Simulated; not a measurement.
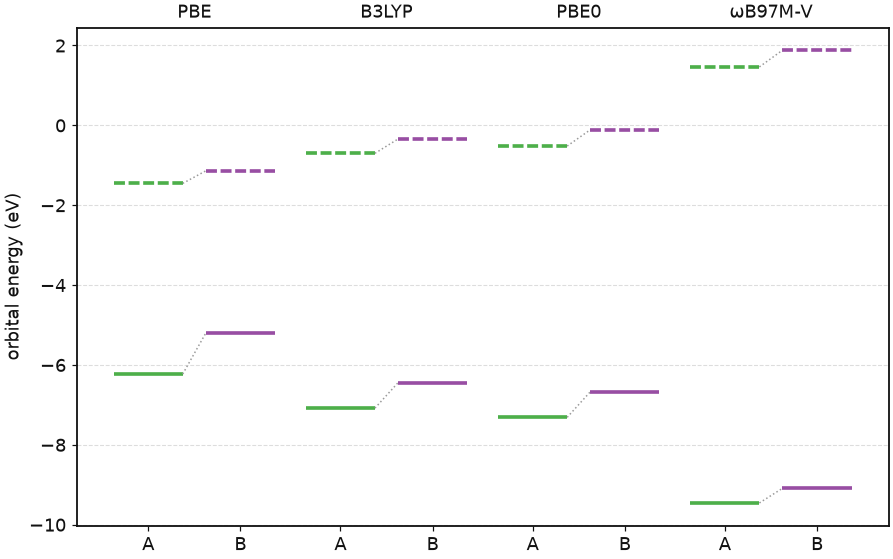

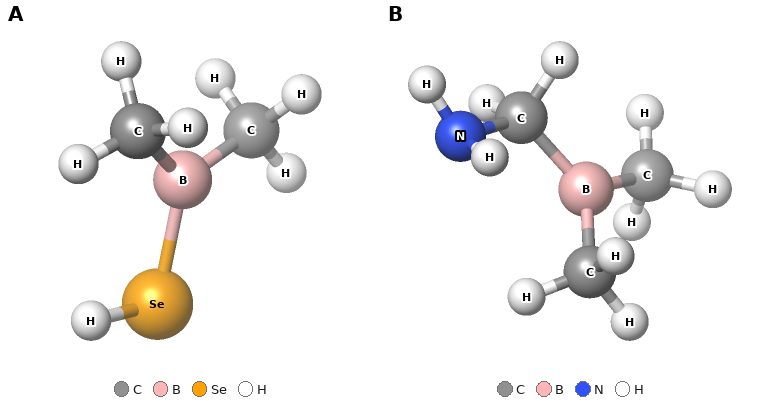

One change: A, C₂H₇BSe (SMILES CB(C)[SeH]), becomes B, C₃H₁₀BN (SMILES CB(C)CN). SeH on B is replaced by CH₄N (bound through C). HOMO (solid) and LUMO (dashed) computed in def2-TZVPP at PBE0-D4/def2-TZVP geometries, both minima by their frequencies, gas phase. Empty levels above zero depend strongly on the basis.

What does the change do to HOMO and LUMO?

Answer. PBE: the HOMO rises by 1.03 eV, the LUMO rises by 0.31 eV, and the separation goes from 4.77 to 4.06 eV. B3LYP: the HOMO rises by 0.64 eV, the LUMO rises by 0.36 eV, and the separation goes from 6.38 to 6.10 eV. PBE0: the HOMO rises by 0.64 eV, the LUMO rises by 0.41 eV, and the separation goes from 6.79 to 6.56 eV. ωB97M-V: the HOMO rises by 0.37 eV, the LUMO rises by 0.42 eV, and the separation goes from 10.92 to 10.97 eV.

Do the functionals agree on the effect?

Answer. They agree on the direction for both levels; the HOMO shift lies between 0.37 and 1.03 eV and the LUMO shift between 0.31 and 0.42 eV, while the separations themselves differ by up to 6.9 eV between functionals.

Known limits of this run: one conformer of each flexible molecule.
